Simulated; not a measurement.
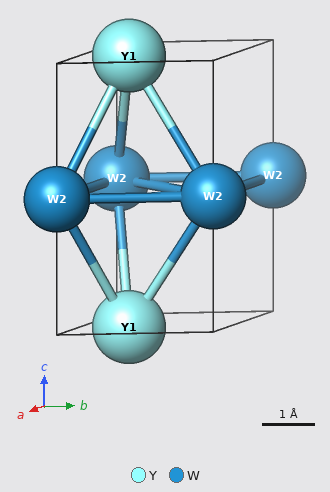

Fig. 1: The starting structure (ball-and-stick view of the cell of the calculation, seen slightly off an axis; atoms are numbered from 1 in the order of the input). Near neighbours in the crystal (not all of them lie inside the picture): Y has 6 W at 3.17 Å and 6 Y at 3.04 Å; W has 6 W at 3.04 Å and 6 Y at 3.17 Å.

**Geometry relaxation, with input and output: YW**

YW (2 atoms in the cell), computed with DFT PBE, scalar-relativistic, plane waves, PAW, no spin polarisation.

The structure was made by swapping elements on the sites of another compound; it need not be a known phase. It belongs to a series of runs on one base structure; here: LiPd type (P-6m2, No. 187). Figures and captions count atoms from 1; the log counts them from 0 in places.

The input
```yaml
crystal:
  lattice:
    - [3.0358927675, 0.0, 0.0]
    - [-1.5179463838, 2.6291602598, 0.0]
    - [0.0, 0.0, 5.2782783035]
  atoms:
    - { symbol: "Y", position: [0.6666666667, 0.3333333333, 0.0] }
    - { symbol: W, position: [0.0, 0.0, 0.5] }
basis:
  ecutwfc: 420
kpoints:
  mp_grid: { grid: [24, 24, 10] }
hamiltonian:
  xc: pbe
scf:
  occupations: { method: gaussian, width: 0.1 }
output:
  forces: true
  stress: true
  eigenvalues: true
relax:
  adjacent_minimum: "off"
  f_tol: 0.01
  max_steps: 80
  cell: { stress_tol: 0.05 }
```

Machine: 1 thread of Intel Xeon (Granite Rapids), 192 GiB of memory available, shared host.

Launched with:
```bash
dft run input.yaml --threads 1 --pin off --max-ram 2560MiB --backend cpu --events-out ev --progress --plain --runs-dir out
```

The program's output
```
Engine: dft, x86_64-unknown-linux-gnu
Pseudopotentials: kind: paw
Pseudopotential: Y, paw, valence charge 11, recommended cutoff 420 eV (normal), Y.paw
Pseudopotential: W, paw, valence charge 14, recommended cutoff 420 eV (normal), W.paw
Functional definition: PBE
  parameter kappa = 0.804
  parameter beta = 0.06672455060314922
  exchange = pbe_x(kappa = kappa, mu = beta*pi^2/3)
  correlation = pbe_c(beta = beta)
Crystal: 2 atoms, lattice volume = 42.130 Å³
Basis set: ecut = 420 eV, 845 PW (Γ), exchange–correlation on 48×48×72 points (8 copies of the dense FFT grid, shifted against one another)
Bands: 17, of which v1, the nominal top of the filled ones, is band 13 counted from 1 (12 counted from 0)
Symmetry: 12 space group operations
Space group: P-6m2 (ITA 187), of the structure as read, at distance tolerance 3.5e-5 Å
k-points: 366 of 5760 (time reversal used)
Non-local potential: Y, projectors of the file, l = 0: 3, l = 1: 2, l = 2: 2, l = 3: 1
Non-local potential: W, projectors of the file, l = 0: 3, l = 1: 2, l = 2: 2, l = 3: 1
PAW form: soft (Blöchl's): semilocal exchange-correlation on the pseudo side does not see the compensation charge
PAW one-centre angular grid: Y, 590 points (default); XC on 64 Gauss nodes
PAW one-centre angular grid: W, 590 points (default); XC on 64 Gauss nodes
Initial density: superposition of atomic densities (neutral atoms: chi_scale 0, normalization atom), corrected by the library's trained network
Initial wavefunctions: pseudopotential atomic-orbital guess
Functional: x = pbe(κ = 0.804, μ = 0.2195149727645171), c = pbe(β = 0.06672455060314922)
SCF iter   1: F=—  HF=-14231.770963 eV  |F-HF|=—  |Δ(HF+E_count)|=         —  Δρ=8.70e-3  dr2=1.37e-1  ethr=1.77e-3  ⟨swp⟩=5.0  Hψ=26365  notcnv=0
preconditioner: auto → Kerker (q_TF=auto, 2.501 Å⁻¹)  [metal: Δε(μ)=0.009 eV  Ē_g=4.097 eV  σ=0.100 eV  W_gap=0.05  n_scr=10 (ndim 8)  ℏωp=17.2 eV  f_vac=0.000  D(μ)=2.26/eV (n_scr^D=22)]
SCF iter   2: F=—  HF=-14231.762473 eV  |F-HF|=—  |Δ(HF+E_count)|=   8.49e-3  Δρ=4.76e-3  dr2=3.75e-2  ethr=5.49e-4  ⟨swp⟩=1.0  Hψ=9150  notcnv=0
SCF iter   3: F=—  HF=-14231.759246 eV  |F-HF|=—  |Δ(HF+E_count)|=   3.23e-3  Δρ=7.86e-4  dr2=1.99e-4  ethr=1.50e-4  ⟨swp⟩=1.1  Hψ=6203  notcnv=0
SCF iter   4: F=—  HF=-14231.759277 eV  |F-HF|=—  |Δ(HF+E_count)|=   3.17e-5  Δρ=1.19e-4  dr2=5.42e-6  ethr=7.96e-7  ⟨swp⟩=2.5  Hψ=9429  notcnv=0
SCF iter   5: F=—  HF=-14231.759268 eV  |F-HF|=—  |Δ(HF+E_count)|=   9.05e-6  Δρ=2.06e-5  dr2=1.85e-7  ethr=2.17e-8  ⟨swp⟩=2.5  Hψ=11146  notcnv=0
SCF iter   6: F=-14231.759268 eV  HF=-14231.759268 eV  |F-HF|=1.37e-9  |Δ(HF+E_count)|=   1.85e-8  Δρ=4.63e-6  dr2=1.03e-8  ethr=4.00e-10  ⟨swp⟩=5.3  Hψ=23541  notcnv=0
SCF 1 converged in 6 iterations: F = -14231.759268 eV  dr2 = 1.03e-8
  greatest PAW one-centre occupation: 1.000 electrons in one spin orbital (limit 2), on the W atom at site 1 (counted from 0), in its partial waves of l = 0
relax step   1: F+E_penalty+E_count = -14231.75926832 eV  Δ(F+E_penalty+E_count) = +0.000e0 eV  max|allowed force component| = 2.776e-17 eV/Å  Δτ_max = 0.0000 Å  P = -0.050 GPa  Ω = 42.130 Å³  (6 SCF iters, dr2 threshold 1.00e-7 eV, accepted)
Crystal: 2 atoms, lattice volume = 42.081 Å³
Initial density: handed on by an earlier stage of this run
Initial wavefunctions: those handed on with the density
iter 1 solved again at ethr=2.82e-8 eV; its pass at ethr=3.10e-3 eV (dr2=7.05e-6 eV) is discarded
SCF iter   1: F=—  HF=-14231.759286 eV  |F-HF|=—  |Δ(HF+E_count)|=         —  Δρ=1.09e-4  dr2=9.09e-6  ethr=2.82e-8  ⟨swp⟩=2.3  Hψ=36050  notcnv=0
preconditioner: auto → Kerker (q_TF=auto, 2.502 Å⁻¹)  [metal: Δε(μ)=0.002 eV  Ē_g=4.077 eV  σ=0.100 eV  W_gap=0.01  n_scr=10 (ndim 8)  ℏωp=17.2 eV  f_vac=0.000  D(μ)=2.30/eV (n_scr^D=22)]
SCF iter   2: F=—  HF=-14231.759275 eV  |F-HF|=—  |Δ(HF+E_count)|=   1.09e-5  Δρ=6.36e-5  dr2=2.76e-6  ethr=2.82e-8  ⟨swp⟩=1.0  Hψ=6223  notcnv=0
SCF iter   3: F=—  HF=-14231.759274 eV  |F-HF|=—  |Δ(HF+E_count)|=   5.49e-7  Δρ=1.04e-5  dr2=5.35e-8  ethr=1.10e-8  ⟨swp⟩=1.3  Hψ=6506  notcnv=0
iter 4 did not close the SCF: its close was put off for the readings that it lacked (scf_convergence_deferred on its scf_iter line)
SCF iter   4: F=-14231.759274 eV  HF=-14231.759274 eV  |F-HF|=4.73e-11  |Δ(HF+E_count)|=   1.91e-8  Δρ=2.27e-6  dr2=1.71e-9  ethr=2.14e-10  ⟨swp⟩=2.2  Hψ=7964  notcnv=0
iter 5 did not close the SCF: its close was put off for the readings that it lacked (scf_convergence_deferred on its scf_iter line)
SCF iter   5: F=-14231.759274 eV  HF=-14231.759274 eV  |F-HF|=3.27e-11  |Δ(HF+E_count)|=  1.71e-10  Δρ=4.11e-7  dr2=7.39e-11  ethr=6.85e-12  ⟨swp⟩=2.4  Hψ=10575  notcnv=0
SCF iter   6: F=-14231.759274 eV  HF=-14231.759274 eV  |F-HF|=3.64e-12  |Δ(HF+E_count)|=  3.64e-12  Δρ=7.05e-8  dr2=2.08e-12  ethr=1.00e-12  ⟨swp⟩=1.0  Hψ=13993  notcnv=0
SCF 2 converged in 6 iterations: F = -14231.759274 eV  dr2 = 2.08e-12
relax step   2: F+E_penalty+E_count = -14231.75927441 eV  Δ(F+E_penalty+E_count) = -6.090e-6 eV  max|allowed force component| = 7.401e-17 eV/Å  Δτ_max = 0.0000 Å  P = +0.102 GPa  Ω = 42.081 Å³  energy of the carried Pulay correction = +7.722e-6 eV  (6 SCF iters, dr2 threshold 3.40e-8 eV, rejected (line search))
Crystal: 2 atoms, lattice volume = 42.117 Å³
iter 1 solved again at ethr=7.76e-8 eV; its pass at ethr=3.10e-3 eV (dr2=1.94e-5 eV) is discarded
SCF iter   1: F=—  HF=-14231.759291 eV  |F-HF|=—  |Δ(HF+E_count)|=         —  Δρ=1.03e-4  dr2=2.03e-5  ethr=7.76e-8  ⟨swp⟩=2.0  Hψ=35766  notcnv=0
preconditioner: auto → Kerker (q_TF=auto, 2.501 Å⁻¹)  [metal: Δε(μ)=0.004 eV  Ē_g=4.074 eV  σ=0.100 eV  W_gap=0.02  n_scr=10 (ndim 8)  ℏωp=17.2 eV  f_vac=0.000  D(μ)=2.30/eV (n_scr^D=22)]
SCF iter   2: F=—  HF=-14231.759282 eV  |F-HF|=—  |Δ(HF+E_count)|=   9.88e-6  Δρ=5.31e-5  dr2=5.07e-6  ethr=7.76e-8  ⟨swp⟩=1.0  Hψ=6222  notcnv=0
SCF iter   3: F=—  HF=-14231.759280 eV  |F-HF|=—  |Δ(HF+E_count)|=   1.90e-6  Δρ=8.92e-6  dr2=4.63e-8  ethr=2.03e-8  ⟨swp⟩=1.0  Hψ=6223  notcnv=0
SCF iter   4: F=—  HF=-14231.759280 eV  |F-HF|=—  |Δ(HF+E_count)|=   4.58e-7  Δρ=2.16e-6  dr2=2.24e-9  ethr=1.85e-10  ⟨swp⟩=2.0  Hψ=7975  notcnv=0
SCF iter   5: F=—  HF=-14231.759280 eV  |F-HF|=—  |Δ(HF+E_count)|=  3.06e-10  Δρ=4.44e-7  dr2=2.88e-10  ethr=8.96e-12  ⟨swp⟩=2.2  Hψ=8857  notcnv=0
SCF iter   6: F=-14231.759280 eV  HF=-14231.759280 eV  |F-HF|=3.64e-12  |Δ(HF+E_count)|=  1.46e-11  Δρ=6.61e-8  dr2=2.28e-12  ethr=1.00e-12  ⟨swp⟩=4.8  Hψ=25954  notcnv=0
SCF 3 converged in 6 iterations: F = -14231.759280 eV  dr2 = 2.28e-12
relax step   3: F+E_penalty+E_count = -14231.75928015 eV  Δ(F+E_penalty+E_count) = -1.182e-5 eV  max|allowed force component| = 6.939e-17 eV/Å  Δτ_max = 0.0000 Å  P = -0.003 GPa  Ω = 42.117 Å³  energy of the carried Pulay correction = +2.102e-6 eV  (6 SCF iters, accepted)
Initial wavefunctions: pseudopotential atomic-orbital guess (no wavefunctions were taken with the density)
iter 1 solved again at ethr=2.23e-8 eV; its pass at ethr=3.10e-3 eV (dr2=5.59e-6 eV) is discarded
SCF iter   1: F=—  HF=-14231.759287 eV  |F-HF|=—  |Δ(HF+E_count)|=         —  Δρ=1.08e-6  dr2=9.65e-11  ethr=2.23e-8  ⟨swp⟩=3.7  Hψ=46249  notcnv=0
eigensolver tolerance schedule: the retry pair's looser diagonalisation over-reported the residual by 57883.62 of it (diagonalisation noise at 0.72 of the residual, at the tolerance the schedule requests for it); recorded, not acted on — ethr = c·dr2/N_el stays at c = 1.0e-1
preconditioner: auto → Kerker (q_TF=auto, 2.501 Å⁻¹)  [metal: Δε(μ)=0.003 eV  Ē_g=4.074 eV  σ=0.100 eV  W_gap=0.01  n_scr=10 (ndim 8)  ℏωp=17.2 eV  f_vac=0.000  D(μ)=2.30/eV (n_scr^D=22)]
SCF iter   2: F=—  HF=-14231.759277 eV  |F-HF|=—  |Δ(HF+E_count)|=   9.95e-6  Δρ=6.04e-7  dr2=2.31e-11  ethr=1.00e-12  ⟨swp⟩=3.5  Hψ=14254  notcnv=0
iter 3 did not close the SCF: its close was put off for the readings that it lacked (scf_convergence_deferred on its scf_iter line)
SCF iter   3: F=-14231.759277 eV  HF=-14231.759277 eV  |F-HF|=0.00e0  |Δ(HF+E_count)|=  2.00e-11  Δρ=2.91e-7  dr2=6.05e-12  ethr=1.00e-12  ⟨swp⟩=1.0  Hψ=6222  notcnv=0
iter 4 did not close the SCF: its close was put off for the readings that it lacked (scf_convergence_deferred on its scf_iter line)
SCF iter   4: F=-14231.759277 eV  HF=-14231.759277 eV  |F-HF|=7.28e-12  |Δ(HF+E_count)|=  5.46e-12  Δρ=2.40e-8  dr2=1.46e-13  ethr=1.00e-12  ⟨swp⟩=1.0  Hψ=6222  notcnv=0
iter 5 did not close the SCF: its close was put off for the readings that it lacked (scf_convergence_deferred on its scf_iter line)
SCF iter   5: F=-14231.759277 eV  HF=-14231.759277 eV  |F-HF|=1.82e-12  |Δ(HF+E_count)|=  7.28e-12  Δρ=8.51e-9  dr2=1.43e-14  ethr=1.00e-12  ⟨swp⟩=1.0  Hψ=6222  notcnv=0
iter 6 did not close the SCF: its close was put off for the readings that it lacked (scf_convergence_deferred on its scf_iter line)
SCF iter   6: F=-14231.759277 eV  HF=-14231.759277 eV  |F-HF|=3.64e-12  |Δ(HF+E_count)|=  3.64e-12  Δρ=3.19e-9  dr2=1.74e-15  ethr=1.00e-12  ⟨swp⟩=1.0  Hψ=6222  notcnv=0
SCF iter   7: F=-14231.759277 eV  HF=-14231.759277 eV  |F-HF|=5.46e-12  |Δ(HF+E_count)|=  1.09e-11  Δρ=1.48e-9  dr2=3.88e-16  ethr=1.00e-12  ⟨swp⟩=2.0  Hψ=15226  notcnv=0
SCF 4 converged in 7 iterations: F = -14231.759277 eV  dr2 = 3.88e-16
relax step   4: F+E_penalty+E_count = -14231.75927729 eV  Δ(F+E_penalty+E_count) = +2.859e-6 eV  max|allowed force component| = 5.089e-17 eV/Å  Δτ_max = 0.0000 Å  P = -0.003 GPa  Ω = 42.117 Å³  stress off target by 2.18e-2 GPa  SCF on the basis re-selected at this cell (its energy is not comparable with the rows above)  (7 SCF iters)
```

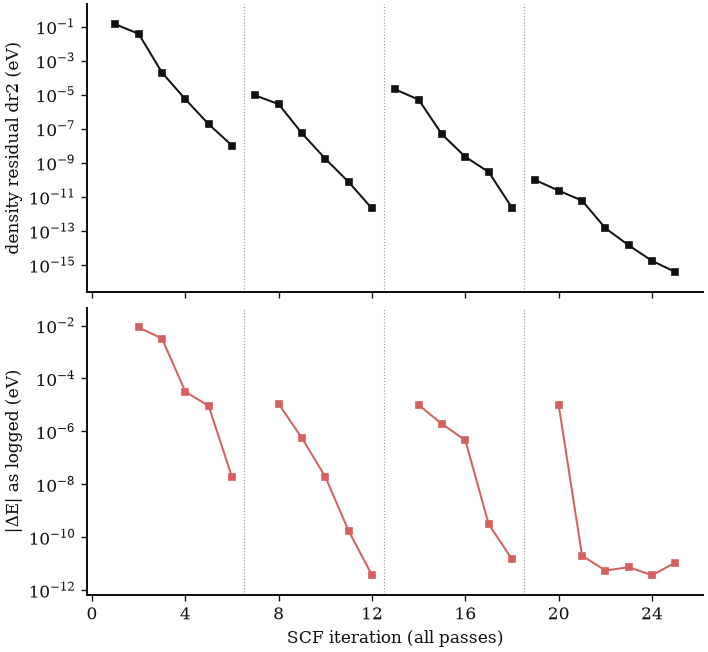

Fig. 2: Convergence of the self-consistent field: density residual dr2 and size of the energy change against the SCF iteration. The dotted lines part the SCF passes of the relaxation: geometry steps, rejected trials and re-solves on a re-selected basis. The passes take 6, 6, 6 and 7 iterations.

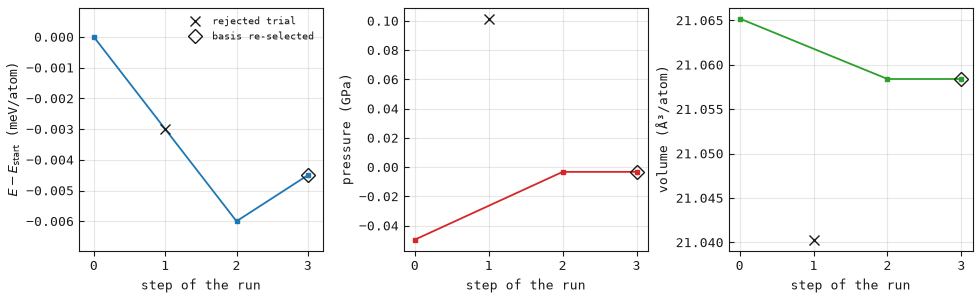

Fig. 3: Progress of the relaxation, step by step (the first geometry is step 0 here and step 1 in the log). No atom moves by more than 0.005 Å relative to the cell. The space group stays P-6m2 (No. 187). Over 2 geometry steps the energy falls by next to nothing (0.0 meV per atom). All forces vanish by symmetry, so only the cell relaxes. Pressure: −0.05 GPa at the start and 0.00 GPa at the end. The line search rejected the trial step at point 1 (counted from 0) and went back. A last SCF at the same geometry on a re-selected plane-wave basis shifts the energy by +0.0 meV per atom.

```
basis re-selected at this cell: Δ(F+E_penalty+E_count) = +2.859e-6 eV, ΔP = +0.000 GPa vs the last step (what re-selecting the basis moved, of the pressure what is left beyond the Pulay correction that the steps carried, after the strain that the cell walked since its last selection, with what the two solves' SCF thresholds leave and, on support functions, any second-order correction that the steps lacked; it is no measure of the basis error at this ecutwfc). This SCF's stress stands 2.18e-2 GPa from its target on what of the cell is left free (relax.cell.stress_tol is 5.00e-2 GPa) and its largest allowed force component is 5.09e-17 eV/Å (relax.f_tol is 1.00e-2 eV/Å): within both
SCF converged after 7 iterations
Free energy (F): -14231.759277 eV
Harris-Foulkes:  -14231.759277 eV  (|F-HF|=5.46e-12)
Internal energy: -14231.747771 eV  (E = F + TS)
E sigma→0 (E₀):  -14231.753524 eV
Entropy (-TS):   -0.011507 eV (-5.753 meV/atom)
Fermi energy:    15.783193 eV
--- Per-component energies (eV) ---
  E_band       = -215.205809
  E_kinetic    = 755.448108
  E_local      = -1290.502973  (includes V_loc(G=0)·N_el)
  E_nonlocal   = 52.778740
  E_hartree    = 441.439015
  E_xc         = -439.754872
  E_vxc        = -437.334177  (∫ρ·V_xc dr)
  E_paw        = -11388.072869  (= ΣΔE_a)
  E_vpaw       = -178.473483  (= ΣTr[D̂ρ^β])
  E_aug_tail   = -0.000054  (compensation charges beyond the density's cutoff)
  E_ewald      = -2363.082866
  E_smearing   = -0.011507  (= −TS)
  E_closure    = 0.000000  (closes the sum)
  Σ components = -14231.759277   (vs F -14231.759277, Δ=0.00e0)
--- Forces (eV/Å), atoms counted from 1 ---
  atom   1  Y      0.00000000     0.00000000     0.00000000
  atom   2  W      0.00000000     0.00000000    -0.00000000
  max |Σ_I F_I| component: 1.57e-16 eV/Å
--- Stress (GPa, compression-positive) ---
        0.006058       0.000000       0.000000
        0.000000       0.006058      -0.000000
        0.000000      -0.000000      -0.021771
  P = ⅓ Tr σ = -0.0032 GPa (-0.032 kbar)
--- Band table (eV; the first three rows and the last of 366) ---
  k-point 0: bands = ["-58.0697", "-26.2399", "-22.3290", "-21.9925", "-21.9925", "-6.2409", "-5.4085", "-5.4085", "8.8970", "12.3630", "15.7331", "15.7331", "15.9610", "16.5779", "17.6274", "17.6274", "18.2896"]
  k-point 1: bands = ["-58.0697", "-26.2405", "-22.3277", "-21.9925", "-21.9925", "-6.2466", "-5.4086", "-5.4086", "8.9725", "12.3629", "15.7249", "15.7249", "15.8435", "16.4920", "17.5477", "17.5477", "18.4004"]
  k-point 2: bands = ["-58.0697", "-26.2420", "-22.3244", "-21.9924", "-21.9924", "-6.2617", "-5.4087", "-5.4087", "9.1849", "12.3520", "15.5065", "15.7049", "15.7049", "16.3148", "17.3947", "17.3947", "18.6396"]
  k-point 365: bands = ["-58.0362", "-25.8863", "-22.3166", "-22.3139", "-22.2537", "-6.7371", "-6.7340", "-5.8636", "13.6376", "13.9670", "13.9767", "14.3309", "14.7642", "16.8167", "17.7773", "18.1004", "19.6889"]
--- Relaxed structure (3 steps of the walk, 2 accepted, 1 SCFs on fresh bases) ---
  F+E_penalty+E_count = -14231.75927729 eV   max|allowed force component| = 5.089e-17 eV/Å   (the final SCF, on the basis selected at the relaxed cell)
  cell:  # Å, volume = 42.1168 Å³
    - [3.0362346168167567, 2.8870667884480832e-11, 2.3416509433654498e-31]
    - [-1.5181173084333814, 2.629456309998587, 2.1199541432205914e-20]
    - [2.4345550587292576e-33, 4.256000719958279e-20, 5.27538387700586]
  atoms:
    - { symbol: Y, position: [0.6666666666666666, 0.3333333333333333, -6.977734466481099e-35] }
    - { symbol: W, position: [-3.700743415524894e-17, -9.780112998841432e-35, 0.49999999999999994] }
```

Trajectory as extended XYZ (Å, eV, eV/Å), 4 frames, from step=1 to step=4
```
2
Lattice="3.0359 0.0000 0.0000 -1.5179 2.6292 0.0000 0.0000 0.0000 5.2783" Properties=species:S:1:pos:R:3:forces:R:3 step=1 energy=-14231.75927 pressure_GPa=-0.05
Y     1.5179    0.8764    0.0000    0.0000   0.0000   0.0000
W     0.0000    0.0000    2.6391    0.0000   0.0000   0.0000
2
Lattice="3.0358 0.0000 0.0000 -1.5179 2.6291 0.0000 0.0000 0.0000 5.2723" Properties=species:S:1:pos:R:3:forces:R:3 step=2 energy=-14231.75927 pressure_GPa=0.10 accepted=F
Y     1.5179    0.8764    0.0000    0.0000   0.0000   0.0000
W     0.0000    0.0000    2.6362    0.0000   0.0000   0.0000
2
Lattice="3.0362 0.0000 0.0000 -1.5181 2.6295 0.0000 0.0000 0.0000 5.2754" Properties=species:S:1:pos:R:3:forces:R:3 step=3 energy=-14231.75928 pressure_GPa=-0.00
Y     1.5181    0.8765    0.0000    0.0000   0.0000   0.0000
W     0.0000    0.0000    2.6377    0.0000   0.0000   0.0000
2
Lattice="3.0362 0.0000 0.0000 -1.5181 2.6295 0.0000 0.0000 0.0000 5.2754" Properties=species:S:1:pos:R:3:forces:R:3 step=4 energy=-14231.75928 pressure_GPa=-0.00
Y     1.5181    0.8765    0.0000    0.0000   0.0000   0.0000
W     0.0000    0.0000    2.6377    0.0000   0.0000   0.0000
```

Results in brief

```json
{"quantity": "outcome", "value": "converged"}
{"quantity": "space group (tolerance 0.01 Å)", "value": "P-6m2 (187)"}
{"quantity": "electrons treated", "value": "25"}
{"quantity": "free energy", "value": "−14231.7593 eV"}
{"quantity": "Fermi energy", "value": "15.783 eV"}
{"quantity": "gap on the k-point mesh", "value": "none (metallic)"}
{"quantity": "pressure", "value": "0.00 GPa"}
{"quantity": "final volume", "value": "42.12 Å³"}
{"quantity": "largest force (length of the vector) at the end", "value": "under 0.001 eV/Å"}
{"quantity": "final cell", "value": "a = 3.036 Å, b = 3.036 Å, c = 5.275 Å, α = 90.00°, β = 90.00°, γ = 120.00°"}
{"quantity": "wall time", "value": "48 s"}
{"quantity": "peak memory", "value": "0.64 GiB"}
```

Remarks

Spin–orbit coupling is left out, which matters for W.
